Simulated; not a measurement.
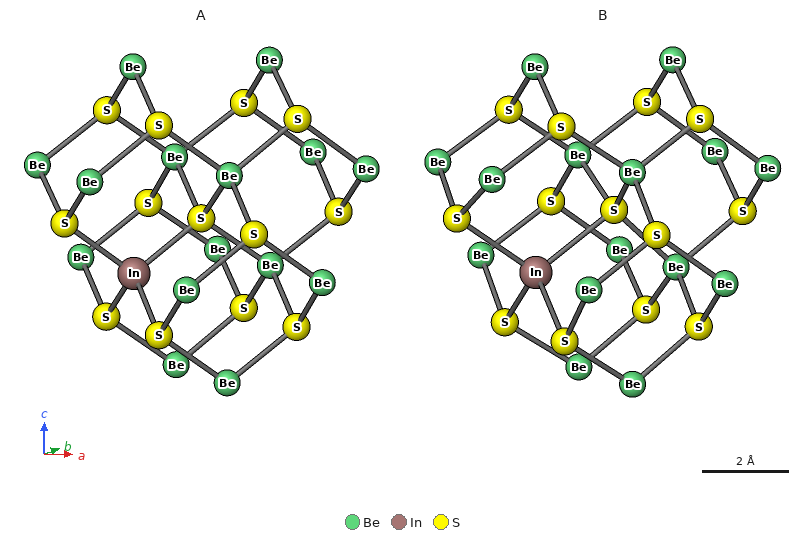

Two geometries of a defect cell of composition Be31InS32 (cell charge +1), drawn at one scale. One is the start of a relaxation, the other its converged end. The picture is a ball-and-stick view of the atoms within 4.2 Å of the atom that moves most (axes of the cell of the calculation (origin shifted)), seen slightly off an axis.

Level of theory: DFT, PBEsol, PAW, plane waves. Set-up: plane-wave cutoff 420 eV; k-point mesh 1 × 1 × 1; mesh shifted by (0.25, 0.25, 0.25); no spin polarisation; atoms relaxed in a fixed cell; force threshold 0.03 eV/Å; at most 80 steps.

### Which one is relaxed?

Structure B is the relaxed one. The atom that moves furthest is an S atom (0.33 Å along [1 1 1]). Largest moves by element: S 0.33 Å, Be 0.14 Å, In 0.03 Å. The cell stays as it was. Some distances before and after: In–S 2.070 → 2.389 Å, In–S 2.122 → 2.388 Å, Be–S 2.157 → 2.088 Å, Be–S 2.039 → 2.095 Å. Bond angles that change, for instance: S–Be–S 112.7° → 100.9°, S–Be–S 111.0° → 100.9°, Be–S–In 111.4° → 102.3°. Over 4 geometry steps the energy falls by 4.011 eV per cell of the calculation. The largest force component goes from 4.9 to 0.015 eV/Å.

Limits of the set-up: the cell is charged, on a uniform background, and energies carry no finite-size correction.

Timing: the PBEsol relaxation behind this (64 atoms in its input) took 23 s of wall time on 7 threads of Arm Neoverse V2. Launch command: `dft run in.yaml --threads 7 --pin off --max-ram 13300MiB --runs-dir r --events-out ev --progress --plain`. The host was shared with other jobs. The program was a development build.
